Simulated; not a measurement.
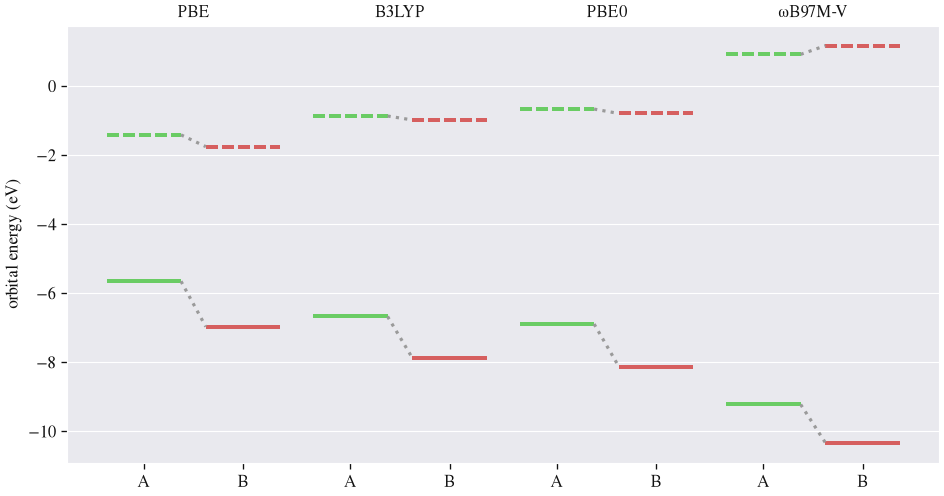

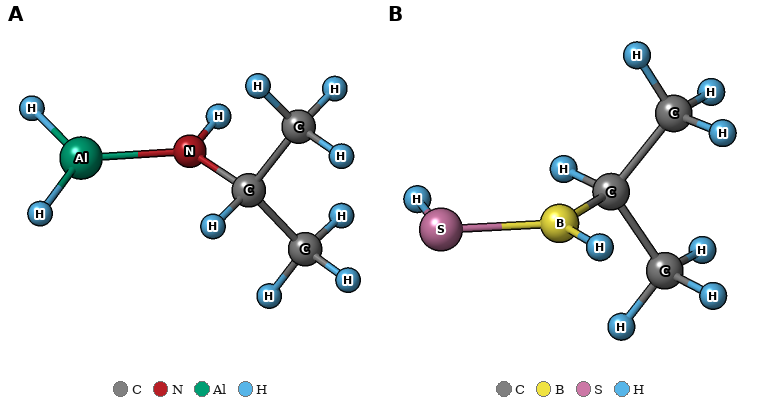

One change: A, C₃H₁₀AlN (SMILES CC(C)[NH][AlH2]), becomes B, C₃H₉BS (SMILES CC(C)BS). AlNH₃ (bound through N) on C is replaced by BH₂S (bound through B). HOMO (solid) and LUMO (dashed) computed in def2-TZVPP at PBE0-D4/def2-TZVP geometries, both minima by their frequencies, gas phase. Empty levels above zero depend strongly on the basis.

### What does the change do to HOMO and LUMO?

PBE: the HOMO falls by 1.32 eV, the LUMO falls by 0.34 eV, and the separation goes from 4.24 to 5.21 eV. B3LYP: the HOMO falls by 1.20 eV, the LUMO falls by 0.11 eV, and the separation goes from 5.80 to 6.89 eV. PBE0: the HOMO falls by 1.23 eV, the LUMO falls by 0.13 eV, and the separation goes from 6.23 to 7.33 eV. ωB97M-V: the HOMO falls by 1.11 eV, the LUMO rises by 0.25 eV, and the separation goes from 10.14 to 11.50 eV.

### Do the functionals agree on the effect?

Not on every direction; the HOMO shift lies between −1.32 and −1.11 eV and the LUMO shift between −0.34 and 0.25 eV, while the separations themselves differ by up to 6.3 eV between functionals.

Note: one conformer of each flexible molecule.
